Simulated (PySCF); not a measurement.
# C₃H₈GeS: core binding energies at several levels of theory, part 2 of 3

PySCF 2.14.0. Atoms count from 0.

### Step 6. Core holes by ΔSCF: PBE, X2C

What the job is given:

```
{"job": {"kind": "xps", "xc": "PBE"}, "charge": 0, "multiplicity": 1}
S      1.425833    -0.658710     1.528675
C      0.644268    -0.645072    -0.105148
C      0.403095     0.769490    -0.686452
C     -0.951347     1.167659    -0.060289
Ge    -1.332009    -0.756914     0.159563
H      2.602545    -0.089144     1.171870
H      1.143632    -1.355244    -0.778675
H      0.293631     0.677771    -1.780876
H      1.229168     1.478524    -0.503755
H     -1.605674     1.803059    -0.671473
H     -0.821907     1.626347     0.930796
H     -2.051430    -1.415038    -1.033918
H     -1.863998    -1.312035     1.492692
```

Method: delta-SCF UKS PBE, pcX-2 on the ionised atom, pcseg-1 elsewhere, spin-free X2C.

The log of the run:

```text
ground state, core basis on atom 0 (S), 169 functions
  cycle   1  E = -2611.70185544  |g| = 4.79e-01
  cycle   2  E = -2611.53065130  |g| = 8.99e-01
  cycle   3  E = -2611.76482792  |g| = 1.20e-01
  cycle   4  E = -2611.76840099  |g| = 5.02e-02
  cycle   5  E = -2611.76893523  |g| = 1.59e-02
  cycle   6  E = -2611.76900252  |g| = 5.22e-03
  cycle   7  E = -2611.76900672  |g| = 1.00e-03
  cycle   8  E = -2611.76900807  |g| = 1.84e-04
  E(ground) = -2611.77326004 Eh
hole in S 1s of atom 0
  cycle   1  E = -2519.68129582  |g| = 5.17e+00
  cycle   2  E = -2517.65172706  |g| = 2.95e+00
  cycle   3  E = -2507.72881197  |g| = 3.33e+00
  cycle   4  E = -2520.83633040  |g| = 2.94e-01
  cycle   5  E = -2520.78036601  |g| = 4.33e-01
  cycle   6  E = -2520.88650326  |g| = 7.61e-02
  cycle   7  E = -2520.88935143  |g| = 2.04e-02
  cycle   8  E = -2520.88956543  |g| = 7.21e-03
  cycle   9  E = -2520.88959604  |g| = 1.77e-03
  cycle  10  E = -2520.88959601  |g| = 5.46e-04
  cycle  11  E = -2520.88959628  |g| = 1.56e-04
  E(ion) = -2520.89387055 Eh   <S^2> = 0.7512   hole on atom = 1.000   binding energy = 2472.954 eV
hole in S 2p of atom 0
  cycle   1  E = -2605.14454396  |g| = 1.53e+00
  cycle   2  E = -2603.05989361  |g| = 2.04e+00
  cycle   3  E = -2605.12038507  |g| = 8.29e-01
  cycle   4  E = -2605.54912923  |g| = 1.98e-01
  cycle   5  E = -2605.55695403  |g| = 1.75e-01
  cycle   6  E = -2605.57353321  |g| = 3.46e-02
  cycle   7  E = -2605.57419463  |g| = 9.00e-03
  cycle   8  E = -2605.57423514  |g| = 3.81e-03
  cycle   9  E = -2605.57424348  |g| = 1.34e-03
  cycle  10  E = -2605.57424335  |g| = 3.67e-04
  E(ion) = -2605.57848613 Eh   <S^2> = 0.7512   hole on atom = 1.001   binding energy = 168.568 eV
  2p3/2 = 168.318 eV   2p1/2 = 169.565 eV
ground state, core basis on atom 1 (C), 158 functions
  cycle   1  E = -2611.63328195  |g| = 7.45e-02
  cycle   2  E = -2611.63289143  |g| = 4.43e-02
  cycle   3  E = -2611.63267307  |g| = 5.30e-02
  cycle   4  E = -2611.63341508  |g| = 6.68e-03
  cycle   5  E = -2611.63343230  |g| = 7.16e-04
  cycle   6  E = -2611.63343309  |g| = 1.46e-04
  E(ground) = -2611.63783592 Eh
hole in C 1s of atom 1
  cycle   1  E = -2600.39076428  |g| = 1.54e+00
  cycle   2  E = -2598.56645601  |g| = 2.47e+00
  cycle   3  E = -2600.88711740  |g| = 4.38e-01
  cycle   4  E = -2600.95292075  |g| = 2.27e-01
  cycle   5  E = -2600.98097218  |g| = 5.72e-02
  cycle   6  E = -2600.98265431  |g| = 1.39e-02
  cycle   7  E = -2600.98275007  |g| = 4.14e-03
  cycle   8  E = -2600.98275857  |g| = 1.66e-03
  cycle   9  E = -2600.98275962  |g| = 5.17e-04
  cycle  10  E = -2600.98275961  |g| = 2.27e-04
  E(ion) = -2600.98711942 Eh   <S^2> = 0.7652   hole on atom = 1.000   binding energy = 289.821 eV
ground state, core basis on atom 2 (C), 158 functions
  cycle   1  E = -2611.63250847  |g| = 7.52e-02
  cycle   2  E = -2611.63222001  |g| = 4.19e-02
  cycle   3  E = -2611.63215824  |g| = 4.39e-02
  cycle   4  E = -2611.63263372  |g| = 7.65e-03
  cycle   5  E = -2611.63264777  |g| = 8.22e-04
  cycle   6  E = -2611.63264910  |g| = 2.82e-04
  E(ground) = -2611.63659451 Eh
hole in C 1s of atom 2
  cycle   1  E = -2600.40903311  |g| = 1.53e+00
  cycle   2  E = -2598.76525464  |g| = 2.39e+00
  cycle   3  E = -2600.85130585  |g| = 4.84e-01
  cycle   4  E = -2600.88057786  |g| = 4.25e-01
  cycle   5  E = -2600.97385125  |g| = 8.67e-02
  cycle   6  E = -2600.97709016  |g| = 2.58e-02
  cycle   7  E = -2600.97750825  |g| = 5.29e-03
  cycle   8  E = -2600.97752289  |g| = 1.67e-03
  cycle   9  E = -2600.97752522  |g| = 6.52e-04
  cycle  10  E = -2600.97752650  |g| = 2.25e-04
  E(ion) = -2600.98133322 Eh   <S^2> = 0.7619   hole on atom = 1.000   binding energy = 289.944 eV
ground state, core basis on atom 3 (C), 158 functions
  cycle   1  E = -2611.63287627  |g| = 7.30e-02
  cycle   2  E = -2611.63273073  |g| = 2.98e-02
  cycle   3  E = -2611.63256361  |g| = 3.91e-02
  cycle   4  E = -2611.63294753  |g| = 3.18e-03
  cycle   5  E = -2611.63294780  |g| = 7.13e-04
  cycle   6  E = -2611.63294794  |g| = 1.70e-04
  E(ground) = -2611.63726181 Eh
hole in C 1s of atom 3
  cycle   1  E = -2600.42223526  |g| = 1.53e+00
  cycle   2  E = -2598.40958929  |g| = 2.47e+00
  cycle   3  E = -2600.89499201  |g| = 4.15e-01
  cycle   4  E = -2600.95202302  |g| = 2.77e-01
  cycle   5  E = -2600.99871595  |g| = 8.14e-02
  cycle   6  E = -2601.00187957  |g| = 1.44e-02
  cycle   7  E = -2601.00196953  |g| = 5.72e-03
  cycle   8  E = -2601.00198949  |g| = 1.45e-03
  cycle   9  E = -2601.00199066  |g| = 8.00e-04
  cycle  10  E = -2601.00199062  |g| = 3.34e-04
  E(ion) = -2601.00621793 Eh   <S^2> = 0.7624   hole on atom = 1.000   binding energy = 289.285 eV
```

Run time: 23 s. Hardware: 1 thread of Arm Neoverse V1, shared host; peak memory 0.53 GiB.

The holes in one table. −ε is the ground-state orbital energy:

```
     hole  stands for                environment  ΔSCF (eV; 2p as the shell's mean)  −ε (eV)   ⟨S²⟩
S1s on S0          S0               thiol sulfur                            2472.95   2402.8  0.751
S2p on S0          S0               thiol sulfur                             168.73    154.6  0.751
C1s on C1          C1  sp3 CH bonded to Ge and S                             289.82    270.0  0.765
C1s on C2          C2          sp3 CH2 in a ring                             289.94    269.5  0.762
C1s on C3          C3       sp3 CH2 bonded to Ge                             289.29    269.2  0.762
```

With the spin-orbit splitting: S0 2p3/2 168.32, 2p1/2 169.57 eV. The table gives each 2p level as the mean over the whole 2p shell (two parts 2p3/2, one part 2p1/2), which differs a little from the single hole in the log.

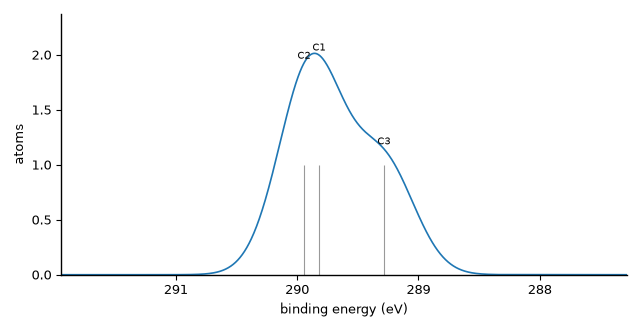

The C1s photoelectron lines, weighted by the number of atoms. Lines are broadened to a width of 0.60 eV (Gaussian).

### Step 7. X-ray photoelectron lines: HF, X2C

Same as in step 6 but for these lines:

```diff
@@ -1,2 +1,2 @@
-{"job": {"kind": "xps", "xc": "PBE"}, "charge": 0, "multiplicity": 1}
+{"job": {"kind": "xps", "xc": "HF"}, "charge": 0, "multiplicity": 1}
 S      1.425833    -0.658710     1.528675
```

Method: delta-SCF UKS HF, pcX-2 on the ionised atom, pcseg-1 elsewhere, spin-free X2C.

The log of the run:

```text
ground state, core basis on atom 0 (S), 169 functions
  cycle   1  E = -2609.10815252  |g| = 3.98e-01
  cycle   2  E = -2609.16520396  |g| = 1.87e-01
  cycle   3  E = -2609.17412399  |g| = 6.42e-02
  cycle   4  E = -2609.17573468  |g| = 1.19e-02
  cycle   5  E = -2609.17579016  |g| = 3.42e-03
  cycle   6  E = -2609.17579761  |g| = 1.13e-03
  cycle   7  E = -2609.17579851  |g| = 3.62e-04
  E(ground) = -2609.17579851 Eh
hole in S 1s of atom 0
  cycle   1  E = -2516.93647912  |g| = 5.05e+00
  cycle   2  E = -2517.97006291  |g| = 1.13e+00
  cycle   3  E = -2518.10605256  |g| = 1.31e-01
  cycle   4  E = -2518.11114762  |g| = 2.95e-02
  cycle   5  E = -2518.11157347  |g| = 7.46e-03
  cycle   6  E = -2518.11162636  |g| = 3.44e-03
  cycle   7  E = -2518.11164464  |g| = 1.66e-03
  cycle   8  E = -2518.11165103  |g| = 8.51e-04
  cycle   9  E = -2518.11165302  |g| = 4.20e-04
  E(ion) = -2518.11165302 Eh   <S^2> = 0.7542   hole on atom = 1.000   binding energy = 2477.982 eV
hole in S 2p of atom 0
  cycle   1  E = -2602.54323784  |g| = 1.49e+00
  cycle   2  E = -2602.90411557  |g| = 5.35e-01
  cycle   3  E = -2602.96158060  |g| = 3.93e-02
  cycle   4  E = -2602.96264181  |g| = 1.82e-02
  cycle   5  E = -2602.96293658  |g| = 8.83e-03
  cycle   6  E = -2602.96307938  |g| = 5.08e-03
  cycle   7  E = -2602.96314090  |g| = 2.47e-03
  cycle   8  E = -2602.96315895  |g| = 9.91e-04
  cycle   9  E = -2602.96316154  |g| = 3.60e-04
  E(ion) = -2602.96316154 Eh   <S^2> = 0.7669   hole on atom = 1.001   binding energy = 169.054 eV
  2p3/2 = 168.635 eV   2p1/2 = 169.820 eV
ground state, core basis on atom 1 (C), 158 functions
  cycle   1  E = -2609.04614596  |g| = 3.31e-02
  cycle   2  E = -2609.04634242  |g| = 8.75e-03
  cycle   3  E = -2609.04636267  |g| = 4.55e-03
  cycle   4  E = -2609.04636908  |g| = 8.12e-04
  cycle   5  E = -2609.04636960  |g| = 2.57e-04
  E(ground) = -2609.04636960 Eh
hole in C 1s of atom 1
  cycle   1  E = -2597.78386115  |g| = 1.51e+00
  cycle   2  E = -2598.02199556  |g| = 9.95e-01
  cycle   3  E = -2598.36897075  |g| = 1.39e-01
  cycle   4  E = -2598.37827370  |g| = 2.75e-02
  cycle   5  E = -2598.37920465  |g| = 1.64e-02
  cycle   6  E = -2598.37985306  |g| = 9.74e-03
  cycle   7  E = -2598.38016505  |g| = 4.21e-03
  cycle   8  E = -2598.38022416  |g| = 1.64e-03
  cycle   9  E = -2598.38023212  |g| = 8.56e-04
  cycle  10  E = -2598.38023439  |g| = 4.44e-04
  E(ion) = -2598.38023439 Eh   <S^2> = 0.8122   hole on atom = 1.000   binding energy = 290.240 eV
ground state, core basis on atom 2 (C), 158 functions
  cycle   1  E = -2609.04306565  |g| = 2.97e-02
  cycle   2  E = -2609.04318681  |g| = 7.62e-03
  cycle   3  E = -2609.04320011  |g| = 3.44e-03
  cycle   4  E = -2609.04320339  |g| = 4.96e-04
  E(ground) = -2609.04320339 Eh
hole in C 1s of atom 2
  cycle   1  E = -2597.79614880  |g| = 1.50e+00
  cycle   2  E = -2598.11452100  |g| = 8.46e-01
  cycle   3  E = -2598.35740397  |g| = 1.21e-01
  cycle   4  E = -2598.36403024  |g| = 2.47e-02
  cycle   5  E = -2598.36471097  |g| = 1.60e-02
  cycle   6  E = -2598.36515174  |g| = 9.77e-03
  cycle   7  E = -2598.36540260  |g| = 3.42e-03
  cycle   8  E = -2598.36543230  |g| = 9.81e-04
  cycle   9  E = -2598.36543434  |g| = 4.30e-04
  E(ion) = -2598.36543434 Eh   <S^2> = 0.7934   hole on atom = 1.000   binding energy = 290.557 eV
ground state, core basis on atom 3 (C), 158 functions
  cycle   1  E = -2609.04405440  |g| = 2.86e-02
  cycle   2  E = -2609.04416780  |g| = 5.55e-03
  cycle   3  E = -2609.04417589  |g| = 2.65e-03
  cycle   4  E = -2609.04417789  |g| = 4.91e-04
  E(ground) = -2609.04417789 Eh
hole in C 1s of atom 3
  cycle   1  E = -2597.81428849  |g| = 1.50e+00
  cycle   2  E = -2598.13953277  |g| = 8.57e-01
  cycle   3  E = -2598.38810353  |g| = 1.11e-01
  cycle   4  E = -2598.39375303  |g| = 2.28e-02
  cycle   5  E = -2598.39446069  |g| = 1.47e-02
  cycle   6  E = -2598.39485956  |g| = 8.74e-03
  cycle   7  E = -2598.39505052  |g| = 2.98e-03
  cycle   8  E = -2598.39507244  |g| = 9.06e-04
  cycle   9  E = -2598.39507405  |g| = 3.45e-04
  E(ion) = -2598.39507405 Eh   <S^2> = 0.7936   hole on atom = 1.000   binding energy = 289.777 eV
```

It took 30 s on 1 thread of Arm Neoverse V1, shared host; peak memory 0.62 GiB.

The holes in one table. −ε is the ground-state orbital energy:

```csv
hole,stands for,environment,ΔSCF (eV; 2p as the shell's mean),−ε (eV),⟨S²⟩
S1s on S0,S0,thiol sulfur,2477.98,2510.0,0.754
S2p on S0,S0,thiol sulfur,169.03,180.5,0.767
C1s on C1,C1,sp3 CH bonded to Ge and S,290.24,306.5,0.812
C1s on C2,C2,sp3 CH2 in a ring,290.56,306.1,0.793
C1s on C3,C3,sp3 CH2 bonded to Ge,289.78,305.6,0.794
```

With the spin-orbit splitting: S0 2p3/2 168.64, 2p1/2 169.82 eV. The table gives each 2p level as the mean over the whole 2p shell (two parts 2p3/2, one part 2p1/2), which differs a little from the single hole in the log.

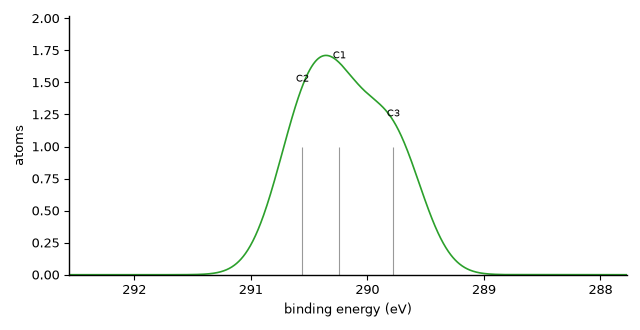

The C1s photoelectron lines, weighted by the number of atoms. Lines are broadened to a width of 0.60 eV (Gaussian).

### Step 8. X-ray photoelectron lines: SCAN, X2C

Same as in step 7 but for these lines:

```diff
@@ -1,2 +1,2 @@
-{"job": {"kind": "xps", "xc": "HF"}, "charge": 0, "multiplicity": 1}
+{"job": {"kind": "xps", "basis": "pcX-1"}, "charge": 0, "multiplicity": 1}
 S      1.425833    -0.658710     1.528675
```

Level: delta-SCF UKS SCAN, pcX-1 on the ionised atom, pcseg-1 elsewhere, spin-free X2C.

The log of the run:

```text
ground state, core basis on atom 0 (S), 149 functions
  cycle   1  E = -2612.26427792  |g| = 4.49e-01
  cycle   2  E = -2612.16552669  |g| = 7.21e-01
  cycle   3  E = -2612.31893149  |g| = 9.20e-02
  cycle   4  E = -2612.32118632  |g| = 4.04e-02
  cycle   5  E = -2612.32155603  |g| = 1.24e-02
  cycle   6  E = -2612.32159483  |g| = 4.03e-03
  cycle   7  E = -2612.32160124  |g| = 7.29e-04
  cycle   8  E = -2612.32159892  |g| = 2.52e-04
  E(ground) = -2612.45885514 Eh
hole in S 1s of atom 0
  cycle   1  E = -2520.09308504  |g| = 5.07e+00
  cycle   2  E = -2518.87571762  |g| = 2.47e+00
  cycle   3  E = -2511.36162071  |g| = 2.99e+00
  cycle   4  E = -2521.25427570  |g| = 2.75e-01
  cycle   5  E = -2521.24637291  |g| = 2.80e-01
  cycle   6  E = -2521.29634344  |g| = 5.85e-02
  cycle   7  E = -2521.29795368  |g| = 2.49e-02
  cycle   8  E = -2521.29823221  |g| = 1.16e-02
  cycle   9  E = -2521.29830302  |g| = 2.71e-03
  cycle  10  E = -2521.29830602  |g| = 8.96e-04
  cycle  11  E = -2521.29830695  |g| = 2.91e-04
  E(ion) = -2521.42876125 Eh   <S^2> = 0.7515   hole on atom = 1.000   binding energy = 2477.055 eV
hole in S 2p of atom 0
  cycle   1  E = -2605.65202285  |g| = 1.51e+00
  cycle   2  E = -2604.35659671  |g| = 1.68e+00
  cycle   3  E = -2605.74839514  |g| = 7.13e-01
  cycle   4  E = -2606.06687366  |g| = 1.57e-01
  cycle   5  E = -2606.07581485  |g| = 1.19e-01
  cycle   6  E = -2606.08364327  |g| = 2.63e-02
  cycle   7  E = -2606.08402878  |g| = 7.48e-03
  cycle   8  E = -2606.08406187  |g| = 2.48e-03
  cycle   9  E = -2606.08406422  |g| = 1.12e-03
  cycle  10  E = -2606.08406613  |g| = 5.03e-04
  cycle  11  E = -2606.08406597  |g| = 3.56e-04
  E(ion) = -2606.22953053 Eh   <S^2> = 0.7529   hole on atom = 1.001   binding energy = 169.509 eV
  2p3/2 = 169.334 eV   2p1/2 = 170.596 eV
ground state, core basis on atom 1 (C), 137 functions
  cycle   1  E = -2612.17474582  |g| = 4.68e-02
  cycle   2  E = -2612.17378513  |g| = 7.46e-02
  cycle   3  E = -2612.17521478  |g| = 1.01e-02
  cycle   4  E = -2612.17524130  |g| = 4.09e-03
  cycle   5  E = -2612.17524199  |g| = 8.01e-04
  cycle   6  E = -2612.17524414  |g| = 1.75e-04
  E(ground) = -2612.32863988 Eh
hole in C 1s of atom 1
  cycle   1  E = -2600.89763863  |g| = 1.52e+00
  cycle   2  E = -2599.56095910  |g| = 2.18e+00
  cycle   3  E = -2601.40092424  |g| = 4.42e-01
  cycle   4  E = -2601.47819961  |g| = 1.67e-01
  cycle   5  E = -2601.49330137  |g| = 4.59e-02
  cycle   6  E = -2601.49445801  |g| = 1.08e-02
  cycle   7  E = -2601.49452323  |g| = 4.13e-03
  cycle   8  E = -2601.49453842  |g| = 1.95e-03
  cycle   9  E = -2601.49454085  |g| = 1.13e-03
  cycle  10  E = -2601.49454280  |g| = 4.58e-04
  E(ion) = -2601.64838627 Eh   <S^2> = 0.7764   hole on atom = 1.000   binding energy = 290.625 eV
ground state, core basis on atom 2 (C), 137 functions
  cycle   1  E = -2612.17583636  |g| = 4.39e-02
  cycle   2  E = -2612.17515228  |g| = 6.55e-02
  cycle   3  E = -2612.17625414  |g| = 8.26e-03
  cycle   4  E = -2612.17626789  |g| = 5.17e-03
  cycle   5  E = -2612.17627468  |g| = 7.25e-04
  cycle   6  E = -2612.17627503  |g| = 2.04e-04
  E(ground) = -2612.32930615 Eh
hole in C 1s of atom 2
  cycle   1  E = -2600.91823511  |g| = 1.51e+00
  cycle   2  E = -2599.84268752  |g| = 2.04e+00
  cycle   3  E = -2601.39595535  |g| = 4.36e-01
  cycle   4  E = -2601.44526998  |g| = 2.88e-01
  cycle   5  E = -2601.48926333  |g| = 7.37e-02
  cycle   6  E = -2601.49169119  |g| = 1.95e-02
  cycle   7  E = -2601.49193371  |g| = 4.67e-03
  cycle   8  E = -2601.49194906  |g| = 1.91e-03
  cycle   9  E = -2601.49195434  |g| = 1.10e-03
  cycle  10  E = -2601.49195703  |g| = 5.82e-04
  cycle  11  E = -2601.49195641  |g| = 1.98e-04
  E(ion) = -2601.64435407 Eh   <S^2> = 0.7702   hole on atom = 1.000   binding energy = 290.752 eV
ground state, core basis on atom 3 (C), 137 functions
  cycle   1  E = -2612.17479225  |g| = 4.43e-02
  cycle   2  E = -2612.17432334  |g| = 6.01e-02
  cycle   3  E = -2612.17522569  |g| = 5.05e-03
  cycle   4  E = -2612.17523118  |g| = 4.14e-03
  cycle   5  E = -2612.17523578  |g| = 5.05e-04
  cycle   6  E = -2612.17523474  |g| = 1.99e-04
  E(ground) = -2612.32887038 Eh
hole in C 1s of atom 3
  cycle   1  E = -2600.93097595  |g| = 1.51e+00
  cycle   2  E = -2599.86742711  |g| = 2.01e+00
  cycle   3  E = -2601.44487114  |g| = 3.77e-01
  cycle   4  E = -2601.50261559  |g| = 1.43e-01
  cycle   5  E = -2601.51349043  |g| = 5.66e-02
  cycle   6  E = -2601.51517384  |g| = 8.66e-03
  cycle   7  E = -2601.51521148  |g| = 4.44e-03
  cycle   8  E = -2601.51522595  |g| = 2.23e-03
  cycle   9  E = -2601.51522795  |g| = 1.31e-03
  cycle  10  E = -2601.51522875  |g| = 4.59e-04
  E(ion) = -2601.66756601 Eh   <S^2> = 0.7706   hole on atom = 1.000   binding energy = 290.109 eV
```

It took 30 s on 1 thread of Arm Neoverse V1, shared host; peak memory 0.45 GiB.

The holes in one table. −ε is the ground-state orbital energy:

```
     hole  stands for                environment  ΔSCF (eV; 2p as the shell's mean)  −ε (eV)   ⟨S²⟩
S1s on S0          S0               thiol sulfur                            2477.06   2414.7  0.752
S2p on S0          S0               thiol sulfur                             169.75    157.9  0.753
C1s on C1          C1  sp3 CH bonded to Ge and S                             290.62    274.5  0.776
C1s on C2          C2          sp3 CH2 in a ring                             290.75    274.0  0.770
C1s on C3          C3       sp3 CH2 bonded to Ge                             290.11    273.6  0.771
```

With the spin-orbit splitting: S0 2p3/2 169.33, 2p1/2 170.60 eV. The table gives each 2p level as the mean over the whole 2p shell (two parts 2p3/2, one part 2p1/2), which differs a little from the single hole in the log.

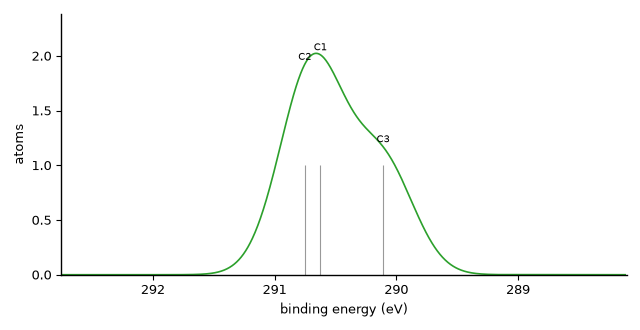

The C1s photoelectron lines, weighted by the number of atoms. Lines are broadened to a width of 0.60 eV (Gaussian).

[end of part 2 of 3]
